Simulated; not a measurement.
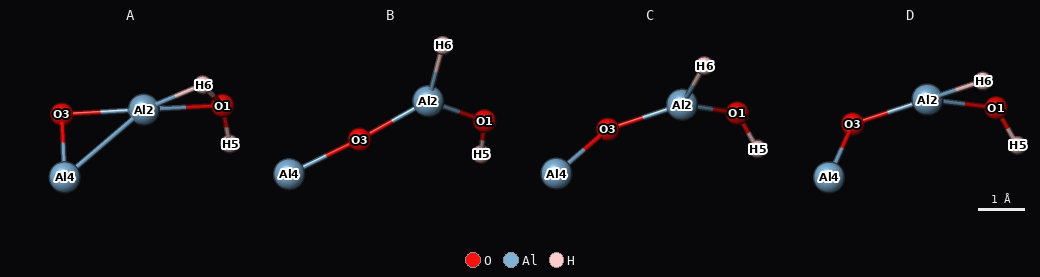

4 geometries from one relaxation of Al$_{2}$H$_{2}$O$_{2}$, in shuffled order. The picture is a ball-and-stick view, seen from a free direction.

The run was meant to prepare an end point of a later path (hydrogen shift) calculation, from a guessed geometry; whether the relaxed structure still is that end point isn't judged here.

Computed with an electronic-structure code, RKS PBE-D4/def2-SVP. (no spin polarisation; force threshold 0.02 eV/Å; at most 50 steps)

Question: Order the frames from highest to lowest energy.

Answer: A, D, C, B. They are steps 0, 3, 6, 11, at +439.4 kJ/mol, +159.3 kJ/mol, +23.7 kJ/mol relative to the last. After 11 geometry steps the energy has fallen by 439.4 kJ/mol. Largest force component: 2.7 eV/Å at the start, 0.01 eV/Å at the end. O3 moves most after the best rigid fit: 1.12 Å. Largest moves by element: O 1.12 Å, H 1.10 Å, Al 0.90 Å. Some distances before and after: O1–H6 1.317 → 2.794 Å, Al2–Al4 2.441 → 3.449 Å, O1–Al2 1.807 → 1.714 Å, Al2–O3 1.814 → 1.723 Å. Bonds break, among them: Al2–Al4 (2.44 → 3.45 Å). Bond angles that change, for instance: Al2–O3–Al4 85.6° → 175.6°, O1–Al2–H6 45.5° → 115.9°, O1–Al2–O3 155.2° → 122.0°. Among other motions, groups turn about O1–Al2 by about 45°. The run took 41 s on 1 thread of Intel(R) Xeon(R) Processor @ 2.50GHz (Skylake/Cascade Lake), on a shared host, peak memory 0.13 GiB.
